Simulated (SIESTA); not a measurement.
**A series of single points on AlCd3**

System: AlCd3 (P-3m1, 4 atoms in the cell).
Method: Kohn-Sham DFT of a periodic cell, PBE, PseudoDojo 0.4 standard, converted to PSML, no spin polarisation (SIESTA 5.4.2).

The 7 runs differ only in the geometry, by an even scaling of the cell at fixed fractional positions. The structure was built on a prototype by a generator; it need not be a known phase.

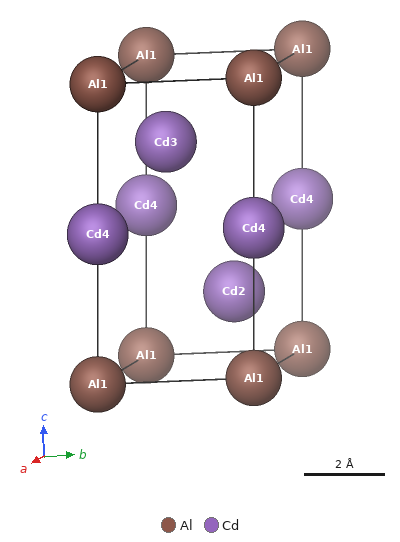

Figure 1. The structure of run 4 (spheres-only view of the cell of the calculation, seen slightly off an axis; atoms are numbered from 1 in the order of the input).

**Input of run 4**
```
SystemName                      AlCd3
SystemLabel                     AlCd3
NumberOfSpecies                 2
NumberOfAtoms                   4
%block ChemicalSpeciesLabel
  1  13 Al
  2  48 Cd
%endblock ChemicalSpeciesLabel

LatticeConstant                 4.0357740000 Ang
%block LatticeParameters
  1.0000000000 1.0000001041 1.9152819261 90.0001502698 89.9998474802 119.9992667507
%endblock LatticeParameters
AtomicCoordinatesFormat         Fractional
%block AtomicCoordinatesAndAtomicSpecies
     0.0000000000     0.0000000000     0.0000000000  1  Al
     0.3333380000     0.6666620000     0.2311040000  2  Cd
     0.6666620000     0.3333380000     0.7688960000  2  Cd
     0.0000000000     0.0000000000     0.5000000000  2  Cd
%endblock AtomicCoordinatesAndAtomicSpecies

%block kgrid.MonkhorstPack
    6   0   0  0.0
    0   6   0  0.0
    0   0   3  0.0
%endblock kgrid.MonkhorstPack
XC.Functional                   GGA
XC.Authors                      PBE
PAO.BasisSize                   DZ
PAO.EnergyShift                 0.002 Ry
Mesh.Cutoff                     800 Ry
OccupationFunction              FD
ElectronicTemperature           0.05 eV
MaxSCFIterations                120
SCF.MustConverge                false
SCF.Mixer.Method                Pulay
SCF.Mixer.Weight                0.25
SCF.Mixer.History               8
SCF.DM.Tolerance                5.0e-05
SCF.H.Tolerance                 1.0e-03 eV
WriteForces                     true
Charge.Mulliken                 end
SaveRho                         true
SaveElectrostaticPotential      true
SaveTotalPotential              true
SaveDeltaRho                    true
%block PAO.Basis
  Al 2
  n=3 0 2
    7.312 0.000
  n=3 1 2
    9.500 0.000
%endblock PAO.Basis
```

Command:
```bash
siesta AlCd3.fdf > AlCd3.out 2>&1
```

Lattice vectors (Å) and fractional positions of run 4:
```
   4.035774    0.000000    0.000000
  -2.017842    3.495109    0.000000
   0.000021   -0.000012    7.729645
Al  0.000000  0.000000  0.000000
Cd  0.333338  0.666662  0.231104
Cd  0.666662  0.333338  0.768896
Cd  0.000000 -0.000000  0.500000
```

Run 5 has the same physical settings and fractional positions; its lattice vectors (Å) are:
```
   4.062502    0.000026    0.000005
  -2.031229    3.518243   -0.000005
   0.000011   -0.000006    7.780836
```

**Results, with one run withheld**

| run | volume per atom (Å³) | free energy per atom, from the lowest run given (meV) | pressure (GPa) |
| --- | --- | --- | --- |
| 1 | 25.622 | 10.67 | 2.23 |
| 2 | 26.167 | 4.58 | 1.38 |
| 3 | 26.712 | 1.12 | 0.68 |
| 4 | 27.258 | 0.00 | −0.01 |
| 5 | 27.803 | ? | ? |
| 6 | 28.348 | 3.85 | −1.03 |
| 7 | 28.893 | 8.19 | −1.52 |

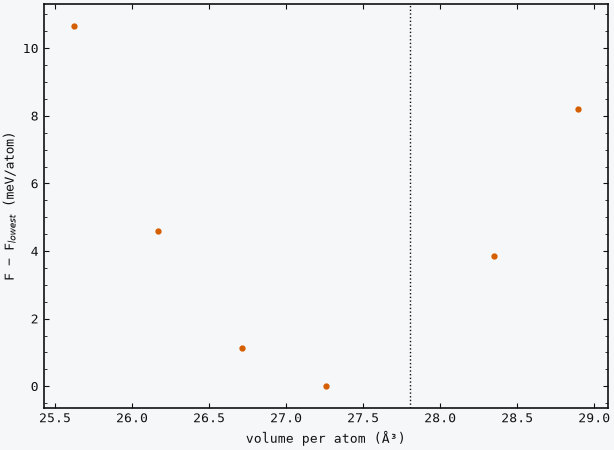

Figure 2. Free energy per atom of the runs given; the dotted line marks run 5.

Fit the runs given and predict run 5.

A cubic polynomial in V^(−2/3) (the Birch–Murnaghan form), fitted to the 6 runs given, misses them by at most 0.03 meV per atom. With x = V^(−2/3) − 0.11077 Å⁻², it reads F = 0.095838 + 346.33 x + 4.7998e+05 x² + 3.3528e+06 x³ (meV per atom). At run 5 it gives 1.02 meV per atom, and the run itself gives 1.06. The slope of the fit gives a pressure −dF/dV of −0.57 GPa there, and the run prints −0.58 GPa. The fit has its minimum at 27.258 Å³ per atom, where V d²F/dV² gives 30.3 GPa. Cell shape and fractional positions are held, so this is the stiffness under even scaling; the relaxed bulk modulus wasn't computed.

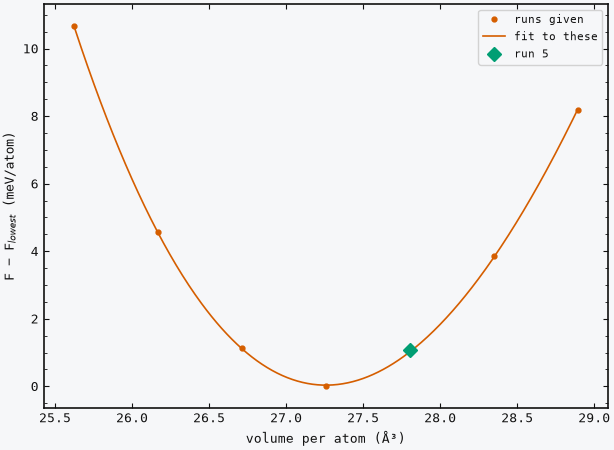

Figure 3. The fit and the withheld run.

**Some lines of the output (run 5)**
```
[...]
outcell: Cell volume (Ang**3)        :    111.2109
stepf: Fermi-Dirac step function
siesta: Etot    =    -14368.333246
siesta: FreeEng =    -14368.361382
        iscf     Eharris(eV)        E_KS(eV)     FreeEng(eV)     dDmax    Ef(eV) dHmax(eV)
siesta: E_KS(eV) =           -14371.4571
siesta: E_KS - E_eggbox =    -14371.4571
siesta: Etot    =    -14371.457143
siesta: FreeEng =    -14371.483459
siesta:         Fermi =      -2.771806
siesta: Cell volume =        111.210881 Ang**3
    Orbital volume contribution        =           3.172653 eV
```

Notes: Points of doubt noted for this run: basis without polarisation orbitals; mulliken charges of long orbitals. With a small basis of atomic orbitals these values can differ much from converged plane-wave results.

Cost: 7 timed runs behind this (inputs of 4 atoms) took 32 to 34 s of wall time each (median 33 s), on one thread of Arm Neoverse V1. The hosts were shared, so the times are rough.
